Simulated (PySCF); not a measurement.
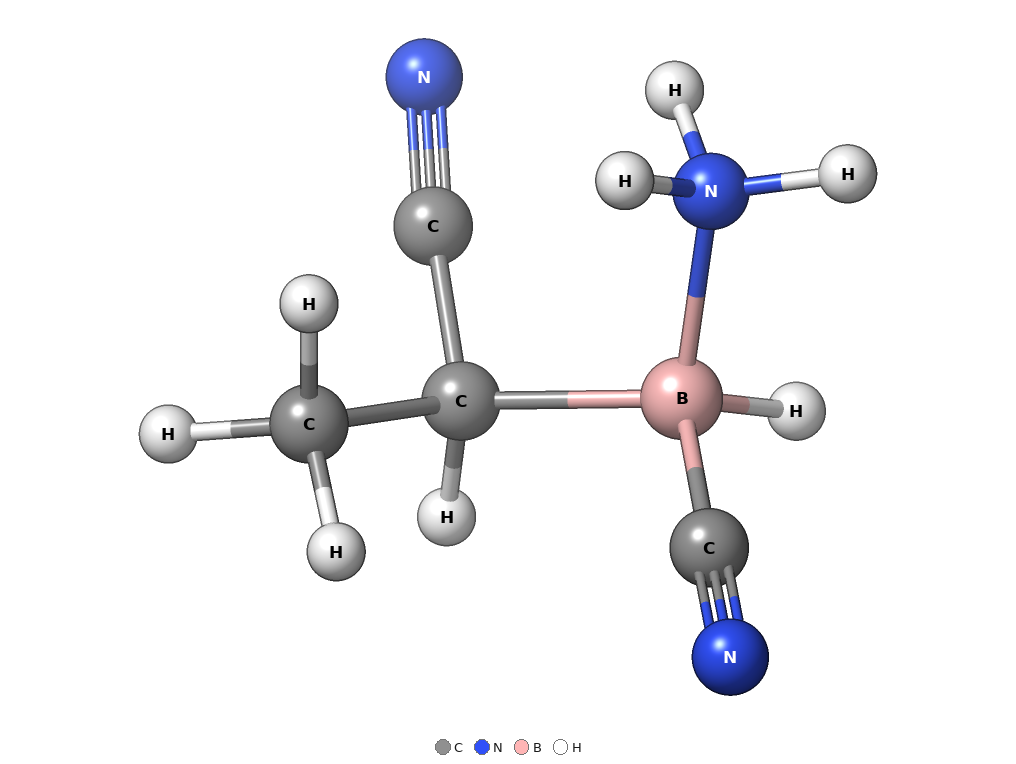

The geometry was computed by an optimisation with GFN2-xTB. No frequency run is at hand to confirm it as a minimum. Properties computed with CAM-B3LYP/def2-SVPD, gas phase (PySCF 2.14.0). Excitations: vertical, linear response.

**What is the HOMO energy (Kohn–Sham orbital)?**

−9.89 eV.

**Give the LUMO energy (Kohn–Sham orbital) at this level.**

0.02 eV.

**Give the dipole moment at this level.**

3.43 D.

**What is the mean static polarisability?**

77.1 bohr³.

The geometry is semi-empirical. Around B such bond lengths and angles can be off by a tenth of an ångström or more and by several degrees, and values that hang on the shape move with them.

Run time: the TDDFT CAM-B3LYP/def2-SVPD run behind this (16 atoms in its input) took 76 s on one thread of Arm Neoverse V1, with a peak memory of 1 GiB. The host was shared with other jobs.
